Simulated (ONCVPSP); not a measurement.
**Pseudopotential generation for Ge: ONCV, PBE**

Aim: build the potential from the settings below, then test how well it stands in for the atom: other configurations, scattering, ghost states and the plane-wave cutoff that it needs.

Program: ONCVPSP 4.0.1. Reference atom: PBE, fully relativistic, spherical and spin-unpolarised. All values are calculated.

## Step 1: The atom and the settings

The settings as typed:

```
element                 : germanium (Ge, Z = 32)
type                    : optimised norm-conserving Vanderbilt (ONCV)
frozen core             : [Ne] 3s2
valence charge          : 20
reference configuration : 3p6 3d10 4s2 4p2
partial waves           : 4s: rc 1.55 bohr, ncon 4, nbas 7, qcut 3.5 1/bohr, 2 projectors, debl 2.8 Ha; 3p+4p: rc 1.00 bohr, ncon 3, nbas 6, qcut 14.3 1/bohr, 2 projectors; 3d: rc 0.95 bohr, ncon 4, nbas 9, qcut 16.5 1/bohr, 2 projectors, debl 2.6 Ha
local potential         : polynomial inside 0.85 bohr (lpopt 5, dvloc0 0 Ha)
core correction         : not asked for
```

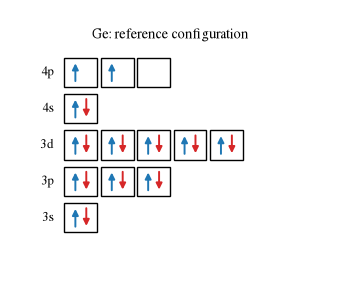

The outer shells as boxes. The arrows follow Hund's rule for the drawing; the calculation itself is spin-unpolarised.

## Step 2: The generation run

File Ge.dat:

```
# ATOM AND REFERENCE CONFIGURATION
# atsym  z   nc   nv     iexc    psfile
  Ge 32.00    4    4        4      upf
#
#   n    l    f
    1    0    2.00
    2    0    2.00
    2    1    6.00
    3    0    2.00
    3    1    6.00
    3    2   10.00
    4    0    2.00
    4    1    2.00
#
# PSEUDOPOTENTIAL AND OPTIMIZATION
# lmax
    2
#
#   l,   rc,      ep,       ncon, nbas, qcut
    0    1.55    0.00    4    7    3.50
    1    1.00    0.00    3    6   14.30
    2    0.95    0.00    4    9   16.50
#
# LOCAL POTENTIAL
# lloc, lpopt,  rc(5),   dvloc0
    4    5    0.85    0.00
#
# VANDERBILT-KLEINMAN-BYLANDER PROJECTORs
# l, nproj, debl
    0    2    2.80
    1    2    3.80
    2    2    2.60
#
# MODEL CORE CHARGE
# icmod, fcfact, rcfact
    0    0.00    0.00
#
# LOG DERIVATIVE ANALYSIS
# epsh1, epsh2, depsh
   -6.00    5.00    0.04
#
# OUTPUT GRID
# rlmax, drl
    6.00    0.01
#
# TEST CONFIGURATIONS
# ncnf
    4
# nvcnf
#   n    l    f
    4
    3    1    6.00
    3    2   10.00
    4    0    2.00
    4    1    1.00
#
    4
    3    1    6.00
    3    2   10.00
    4    0    2.00
    4    1    0.00
#
    4
    3    1    6.00
    3    2   10.00
    4    0    1.00
    4    1    0.00
#
    4
    3    1    6.00
    3    2   10.00
    4    0    1.00
    4    1    3.00
#
```

Run with:

```
$ oncvpspr.x < Ge.dat > Ge.out
```

The output, Ge.out (without the consistency checks and plot data):

```text
ONCVPSP  (Optimized Norm-Conservinng Vanderbilt PSeudopotential)
relativistic version 4.0.1

#   n    l    f        energy (Ha)
    1    0    2.00    -4.0269500D+02
    2    0    2.00    -5.0391846D+01
    2    1    6.00    -4.3650050D+01    -4.4821355D+01
    3    0    2.00    -6.1898487D+00
    3    1    6.00    -4.1964749D+00    -4.3536227D+00
    3    2   10.00    -1.0682496D+00    -1.0897421D+00
    4    0    2.00    -4.3103540D-01
    4    1    2.00    -1.4091851D-01    -1.4778072D-01

Reference configufation results
  iterations    24
  all-electron total energy (Ha)   -2.09893258D+03

Begin loop to  construct optimized pseudo wave functions
and semi-local pseudopoentials for all angular momenta

   Wellstate for l =  0  n =  6 kap= -1
     eigenvalue =   2.3690
     asymptotic potential =   2.8690
     half-point radius =  3.5450

Calculating optimized projector #   1

 for l=   0

    Fraction of norm inside rc  0.251010
    Optimizing pswf for qcut=   3.50 a_B^-1,  ecut=   6.11 Ha
    Residual kinetic energy error=  6.98D-03 Ha

    Energy error per electron        Cutoff
         Ha          eV             Ha
         0.01000     0.27211        5.58
         0.00100     0.02721       15.80
         0.00010     0.00272       38.06
         0.00001     0.00027       46.44

Calculating optimized projector #   2

 for l=   0

    Fraction of norm inside rc  0.097871
    Optimizing pswf for qcut=   3.50 a_B^-1,  ecut=   6.11 Ha
    Residual kinetic energy error=  5.21D-02 Ha

    Energy error per electron        Cutoff
         Ha          eV             Ha
         0.01000     0.27211        9.79
         0.00100     0.02721       56.82
         0.00010     0.00272       72.32
         0.00001     0.00027       94.68

Calculating optimized projector #   1

 for l=   1

    Fraction of norm inside rc  0.899874
    Optimizing pswf for qcut=  14.28 a_B^-1,  ecut= 101.97 Ha
    Residual kinetic energy error=  4.20D-08 Ha

    Energy error per electron        Cutoff
         Ha          eV             Ha
         0.01000     0.27211       48.16
         0.00100     0.02721       60.91
         0.00010     0.00272       71.95
         0.00001     0.00027       81.23

Calculating optimized projector #   2

 for l=   1

    Fraction of norm inside rc  0.021809
    Optimizing pswf for qcut=  14.28 a_B^-1,  ecut= 101.97 Ha
    Residual kinetic energy error=  3.25D-09 Ha

    Energy error per electron        Cutoff
         Ha          eV             Ha
         0.01000     0.27211       31.74
         0.00100     0.02721       46.12
         0.00010     0.00272       58.87
         0.00001     0.00027       69.86

Calculating optimized projector #   1

 for l=   1

    Fraction of norm inside rc  0.907565
    Optimizing pswf for qcut=  14.28 a_B^-1,  ecut= 101.97 Ha
    Residual kinetic energy error=  3.00D-08 Ha

    Energy error per electron        Cutoff
         Ha          eV             Ha
         0.01000     0.27211       49.70
         0.00100     0.02721       62.57
         0.00010     0.00272       73.39
         0.00001     0.00027       83.16

Calculating optimized projector #   2

 for l=   1

    Fraction of norm inside rc  0.022559
    Optimizing pswf for qcut=  14.28 a_B^-1,  ecut= 101.97 Ha
    Residual kinetic energy error=  2.57D-09 Ha

    Energy error per electron        Cutoff
         Ha          eV             Ha
         0.01000     0.27211       33.04
         0.00100     0.02721       47.80
         0.00010     0.00272       60.98
         0.00001     0.00027       71.81

   Wellstate for l =  2  n =  4 kap= -3
     eigenvalue =   1.5318
     asymptotic potential =   2.0318
     half-point radius =  2.0272

Calculating optimized projector #   1

 for l=   2

    Fraction of norm inside rc  0.767986
    Optimizing pswf for qcut=  16.52 a_B^-1,  ecut= 136.43 Ha
    Residual kinetic energy error=  5.70D-06 Ha

    Energy error per electron        Cutoff
         Ha          eV             Ha
         0.01000     0.27211       94.93
         0.00100     0.02721      110.51
         0.00010     0.00272      122.44
         0.00001     0.00027      133.72

Calculating optimized projector #   2

 for l=   2

    Fraction of norm inside rc  0.093868
    Optimizing pswf for qcut=  16.52 a_B^-1,  ecut= 136.43 Ha
    Residual kinetic energy error=  5.64D-06 Ha

    Energy error per electron        Cutoff
         Ha          eV             Ha
         0.01000     0.27211       88.32
         0.00100     0.02721      107.22
         0.00010     0.00272      121.60
         0.00001     0.00027      133.68

   Wellstate for l =  2  n =  4 kap=  2
     eigenvalue =   1.5103

Calculating optimized projector #   1

 for l=   2

    Fraction of norm inside rc  0.772309
    Optimizing pswf for qcut=  16.52 a_B^-1,  ecut= 136.43 Ha
    Residual kinetic energy error=  5.86D-06 Ha

    Energy error per electron        Cutoff
         Ha          eV             Ha
         0.01000     0.27211       95.12
         0.00100     0.02721      110.68
         0.00010     0.00272      122.57
         0.00001     0.00027      133.85

Calculating optimized projector #   2

 for l=   2

    Fraction of norm inside rc  0.093186
    Optimizing pswf for qcut=  16.52 a_B^-1,  ecut= 136.43 Ha
    Residual kinetic energy error=  5.81D-06 Ha

    Energy error per electron        Cutoff
         Ha          eV             Ha
         0.01000     0.27211       88.51
         0.00100     0.02721      107.38
         0.00010     0.00272      121.73
         0.00001     0.00027      133.82

Construct Vanderbilt / Kleinmman-Bylander projectors

B matrix Hermiticity error, ll=  0  kap= -1
   1   2   -1.6831D-04

  Orthonormal projector coefficients  1.4097E+01  1.9245E+00

B matrix Hermiticity error, ll=  1  kap= -2
   1   2    4.6969D-04

  Orthonormal projector coefficients  2.4700E+00 -7.0941E-01

B matrix Hermiticity error, ll=  1  kap=  1
   1   2    5.0077D-04

  Orthonormal projector coefficients  2.1658E+00 -9.6227E-01

B matrix Hermiticity error, ll=  2  kap= -3
   1   2    5.1738D-04

  Orthonormal projector coefficients -1.9562E+01 -5.1788E+00

B matrix Hermiticity error, ll=  2  kap=  2
   1   2    5.2247D-04

  Orthonormal projector coefficients -1.9665E+01 -5.2191E+00

 Orthonormal scalar projector coefficients, l =  1
  2.3643E+00 -7.8976E-01  4.5590E-04 -7.5296E-05

 Orthonormal spin-orbit projector coefficients, l =  1
  3.4716E-01  4.4336E-02 -1.9239E-02 -8.6584E-04

 Orthonormal scalar projector coefficients, l =  2
 -1.9603E+01 -5.1950E+00 -3.7804E-07 -8.2606E-08

 Orthonormal spin-orbit projector coefficients, l =  2
  4.1421E-02  1.5838E-02 -1.1721E-04 -1.8383E-05

Pseudoatom total energy -229.043329

Diagnostic tests using Vanderbilt-Kleinman-Bylander pseudopotentials
  relativistic with J = L +/- 1/2 projectors

   l  kap   rcore       rmatch      e in        delta e    norm test   slope test

   0  -1   1.5571661   1.6044450  -0.4310354  -0.0000010   1.0000557   1.0000312
   0  -1   1.5571661   1.6044450   2.3689646   0.0000061   1.0002334   1.0002334

   1  -2   1.0001943   1.0305623  -4.1964749   0.0000038   1.0002664   1.0002976
   1   1   1.0001943   1.0305623  -4.3536227   0.0000341   1.0002786   1.0002830
   1  -2   1.0001943   1.0305623  -0.1409185   0.0000096   1.0001069   1.0000828
   1   1   1.0001943   1.0305623  -0.1477807   0.0000268   1.0001857   1.0001582

   2  -3   0.9534557   0.9824047  -1.0682496  -0.0000481   1.0002048   1.0002753
   2   2   0.9534557   0.9824047  -1.0897421   0.0000128   1.0002296   1.0001919
   2  -3   0.9534557   0.9824047   1.5317504   0.0000026   1.0004621   1.0004621
   2   2   0.9534557   0.9824047   1.5269711   0.0000068   1.0004602   1.0004602

Diagnostic tests using Vanderbilt-Kleinman-Bylander pseudopotentials
  relativistic with scalar and spin-orbit non-local projectors

   l  kap   rcore       rmatch      e in        delta e    norm test   slope test

   0  -1   1.5571661   1.6044450  -0.4310354  -0.0000010   1.0000557   1.0000312
   0  -1   1.5571661   1.6044450   2.3689646   0.0000061   1.0002334   1.0002334

   1  -2   1.0001943   1.0305623  -4.1964749  -0.0000327   1.0002650   1.0002895
   1   1   1.0001943   1.0305623  -4.3536227  -0.0000013   1.0002770   1.0002751
   1  -2   1.0001943   1.0305623  -0.1409185   0.0000096   1.0001070   1.0000828
   1   1   1.0001943   1.0305623  -0.1477807   0.0000268   1.0001863   1.0001583

   2  -3   0.9534557   0.9824047  -1.0682496  -0.0000479   1.0002048   1.0002754
   2   2   0.9534557   0.9824047  -1.0897421   0.0000129   1.0002296   1.0001920
   2  -3   0.9534557   0.9824047   1.5317504   0.0000034   1.0004619   1.0004619
   2   2   0.9534557   0.9824047   1.5269711   0.0000058   1.0004605   1.0004605

Ghost test for J = L + 1/2

 Testing for bound ghosts
   n   l    E NL Schr. Eq   E Basis Diag.   E Cutoff

       0                       -1.752247     76.73  WARNING - GHOST(-)
   1   0       -0.431036       -0.417273     76.73

   2   1       -4.196471       -4.196434    155.70
   3   1       -0.140909        0.277461    155.70

   3   2       -1.068298       -1.064130    487.76

 Testing for highly-localized positive-energy ghosts
       l    <radius>/rc     E Basis Diag.   E Cutoff

Ghost test for J = L - 1/2

 Testing for bound ghosts
   n   l    E NL Schr. Eq   E Basis Diag.   E Cutoff

       0                       -1.752247     76.73  WARNING - GHOST(-)
   1   0       -0.431036       -0.417273     76.73

   2   1       -4.353589       -4.353558    155.70
   3   1       -0.147754        0.254327    155.70

   3   2       -1.089729       -1.085780    487.76

 Testing for highly-localized positive-energy ghosts
       l    <radius>/rc     E Basis Diag.   E Cutoff

Test configuration 0

   n   l kap    f        eae           eps        diff
   1   0  -1  2.0000 -402.69500252
   2   0  -1  2.0000  -50.39184599
   2   1  -2  4.0000  -43.65005038
   2   1   1  2.0000  -44.82135545
   3   0  -1  2.0000   -6.18984873
   3   1  -2  4.0000   -4.19647487   -4.19647106    3.81E-06
   3   1   1  2.0000   -4.35362269   -4.35358859    3.41E-05
   3   2  -3  6.0000   -1.06824963   -1.06829770   -4.81E-05
   3   2   2  4.0000   -1.08974208   -1.08972925    1.28E-05
   4   0  -1  2.0000   -0.43103540   -0.43103637   -9.66E-07
   4   1  -2  1.3333   -0.14091851   -0.14090891    9.60E-06
   4   1   1  0.6667   -0.14778072   -0.14775395    2.68E-05

    Total energies and differences
      AE_ref= -2.09893258E+03  AE_tst= -2.09893258E+03  dif=  0.00E+00
      PS_ref= -2.29043329E+02  PS_tst= -2.29043329E+02  dif=  2.42E-12
      PSP excitation error= -2.42E-12

Test configuration 1

   n   l kap    f        eae           eps        diff
   1   0  -1  2.0000 -403.02989821
   2   0  -1  2.0000  -50.72401824
   2   1  -2  4.0000  -43.98255626
   2   1   1  2.0000  -45.15390566
   3   0  -1  2.0000   -6.52154486
   3   1  -2  4.0000   -4.52820192   -4.52903407   -8.32E-04
   3   1   1  2.0000   -4.68534547   -4.68618278   -8.37E-04
   3   2  -3  6.0000   -1.39927099   -1.40007718   -8.06E-04
   3   2   2  4.0000   -1.42079367   -1.42154861   -7.55E-04
   4   0  -1  2.0000   -0.72969703   -0.72962684    7.02E-05
   4   1  -2  0.6667   -0.41020880   -0.41018389    2.49E-05
   4   1   1  0.3333   -0.41916275   -0.41911382    4.89E-05

    Total energies and differences
      AE_ref= -2.09893258E+03  AE_tst= -2.09865893E+03  dif=  2.74E-01
      PS_ref= -2.29043329E+02  PS_tst= -2.28769700E+02  dif=  2.74E-01
      PSP excitation error=  2.25E-05

Test configuration 2

   n   l kap    f        eae           eps        diff
   1   0  -1  2.0000 -403.43890911
   2   0  -1  2.0000  -51.12672019
   2   1  -2  4.0000  -44.38598360
   2   1   1  2.0000  -45.55743236
   3   0  -1  2.0000   -6.92308166
   3   1  -2  4.0000   -4.92969802   -4.93157764   -1.88E-03
   3   1   1  2.0000   -5.08685482   -5.08878888   -1.93E-03
   3   2  -3  6.0000   -1.79891285   -1.80073396   -1.82E-03
   3   2   2  4.0000   -1.82050702   -1.82228998   -1.78E-03
   4   0  -1  2.0000   -1.07478397   -1.07454041    2.44E-04
   4   1  -2  0.0000   -0.72415412   -0.72415412    0.00E+00
   4   1   1  0.0000   -0.73539705   -0.73539705    0.00E+00

    Total energies and differences
      AE_ref= -2.09893258E+03  AE_tst= -2.09809143E+03  dif=  8.41E-01
      PS_ref= -2.29043329E+02  PS_tst= -2.28202266E+02  dif=  8.41E-01
      PSP excitation error=  8.76E-05

Test configuration 3

   n   l kap    f        eae           eps        diff
   1   0  -1  2.0000 -403.96842999
   2   0  -1  2.0000  -51.64325114
   2   1  -2  4.0000  -44.90355644
   2   1   1  2.0000  -46.07517394
   3   0  -1  2.0000   -7.43962006
   3   1  -2  4.0000   -5.44570828   -5.44157757    4.13E-03
   3   1   1  2.0000   -5.60294639   -5.59868466    4.26E-03
   3   2  -3  6.0000   -2.30964673   -2.30671951    2.93E-03
   3   2   2  4.0000   -2.33141579   -2.32840266    3.01E-03
   4   0  -1  1.0000   -1.48653420   -1.48636062    1.74E-04
   4   1  -2  0.0000   -1.10028663   -1.10028663    0.00E+00
   4   1   1  0.0000   -1.11433463   -1.11433463    0.00E+00

    Total energies and differences
      AE_ref= -2.09893258E+03  AE_tst= -2.09681287E+03  dif=  2.12E+00
      PS_ref= -2.29043329E+02  PS_tst= -2.26923888E+02  dif=  2.12E+00
      PSP excitation error=  2.73E-04

Test configuration 4

   n   l kap    f        eae           eps        diff
   1   0  -1  2.0000 -402.76178498
   2   0  -1  2.0000  -50.45574819
   2   1  -2  4.0000  -43.71396445
   2   1   1  2.0000  -44.88528875
   3   0  -1  2.0000   -6.25571852
   3   1  -2  4.0000   -4.26215673   -4.25703291    5.12E-03
   3   1   1  2.0000   -4.41930723   -4.41397351    5.33E-03
   3   2  -3  6.0000   -1.13208585   -1.12799706    4.09E-03
   3   2   2  4.0000   -1.15363333   -1.14943626    4.20E-03
   4   0  -1  1.0000   -0.46613701   -0.46656834   -4.31E-04
   4   1  -2  2.0000   -0.16597151   -0.16594819    2.33E-05
   4   1   1  1.0000   -0.17349046   -0.17345341    3.71E-05

    Total energies and differences
      AE_ref= -2.09893258E+03  AE_tst= -2.09863972E+03  dif=  2.93E-01
      PS_ref= -2.29043329E+02  PS_tst= -2.28750235E+02  dif=  2.93E-01
      PSP excitation error= -2.32E-04
```

Run time: 4.4 s. Hardware: 1 thread, shared host.

## Step 3: Transferability, from the output's test configurations

Energies count from the reference configuration 3p6 3d10 4s2 4p2; the error is all-electron less pseudo.

```csv
valence configuration,charge,ΔE all-electron (eV),error AE − PS (meV)
3p6 3d10 4s2 4p1,+1,7.446,+0.6
3p6 3d10 4s2 4p0,+2,22.889,+2.4
3p6 3d10 4s1 4p0,+3,57.680,+7.4
3p6 3d10 4s1 4p3,0,7.969,-6.3
```

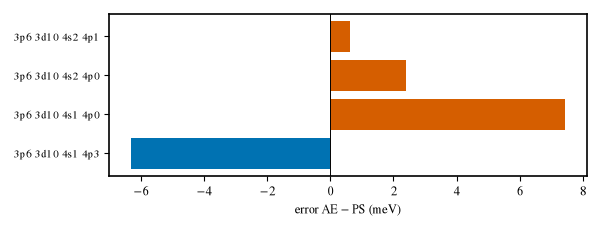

Error of the potential in each test configuration.

## Step 4: Logarithmic derivatives

Taken from the files of the generation run. The phase is arctan(r·R′/R) of the radial function R, unwrapped, with energies in Ha. A pole is an energy at which the radial function vanishes at the test radius. The pseudo phase is shifted by a multiple of π to meet the all-electron one at the reference energy. Levels narrower than the energy grid can be missing from the poles. The last column is the largest difference on the grid between −0.5 and +0.5 Ha.

```tsv
channel	radius (bohr)	reference (Ha)	poles AE	poles PS	window around the reference with phases within 0.05 rad (Ha)	largest difference near zero (rad)
s	1.58	-0.43	3.32	-1.74, 3.32	above -1.6	0.000
p3/2	1.01	-0.14	-2.75	-2.75	the whole range	0.000
p1/2	1.01	-0.15	-2.99	-2.99	the whole range	0.000
d5/2	0.96	-1.07	0.76	0.76	the whole range	0.000
d3/2	0.96	-1.09	0.71	0.71	the whole range	0.000
```

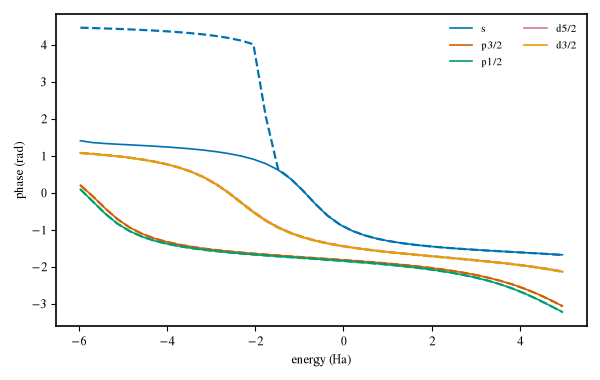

Phases by channel: all-electron solid, pseudo dashed.

## Step 5: Plane-wave cutoff and ghosts

Read off the output, the cutoffs (Ha) at which the residual kinetic energy of the hardest occupied pseudo-wave falls to 1 and 0.1 mHa per electron: 111 Ha and 123 Ha.

The program's own ghost test: GHOST(-) flagged for s at -47.7 eV; no localised positive-energy state flagged.

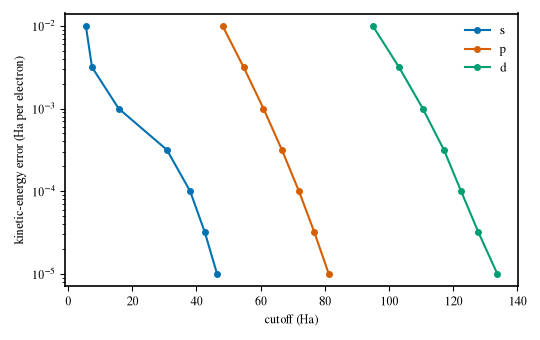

Convergence profile of the first projector's wave in each channel.

## Step 6: Summary of results

| quantity | value |
| --- | --- |
| cutoffs for 1 and 0.1 mHa per electron, occupied waves | 111 Ha and 123 Ha |
| bound ghosts | s at -47.68 eV |
| GHOST(+) flags | none at low energy |
| largest test error (AE − PS) | +7.4 meV, for 3p6 3d10 4s1 4p0 |
| largest phase difference near zero energy, channels read | 0.000 rad |

A bound ghost (s) makes it unfit for use: electrons can fall into a state that the atom doesn't have. By total energies transferability is good: the largest error is 7.4 meV on 57.7 eV, for 3p6 3d10 4s1 4p0. Atomic tests can pass in spite of a ghost, since they solve only for the levels asked. By its cutoff, 111 Ha for the looser tolerance, it is very hard. At the looser tolerance the 3d wave is the slowest; 3p needs 63 Ha. Near zero energy the phases of the channels with partial waves agree within 0.001 rad. The pseudo curves have a pole with no partner nearby in the atom's: s at -1.74 Ha. All of this concerns the isolated atom, not yet a solid.
